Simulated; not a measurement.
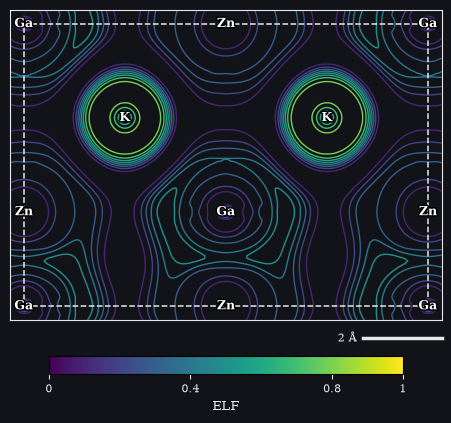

Figure. KZnGa. ELF on the (110) plane of the conventional cell.

Space group P6₃/mmc; built by placing these elements on a known structure type; computed pressure about 5 GPa in this cell.

These are results of an electronic-structure code, DFT, PAW plane waves, r2SCAN, not measurements.

Read the bonding off the picture.

The section cuts through Ga, Zn and K sites.
Zn–Ga (2.38 Å): the ELF is about 0.45 at the midpoint.
K–Ga (3.49 Å): the ELF is about 0.15 at the midpoint and 0.05 at its lowest between the atoms; no localised pair shows between them.
K–Zn (3.49 Å): the ELF is about 0.10 at the midpoint: no shared electron pair shows on this line.
The features right at Ga and K lie inside the PAW spheres, where the map follows smoothed inner orbitals and isn't to be read closely.

Which way does charge flow, and how much by Bader's partition?

Electrons move from K towards Ga and Zn. Bader charges: Ga −0.37, Zn −0.34 and K +0.71 e.

The run behind this (6 atoms in its input) took 99 s on one thread (processor not recorded). The program was a development build.
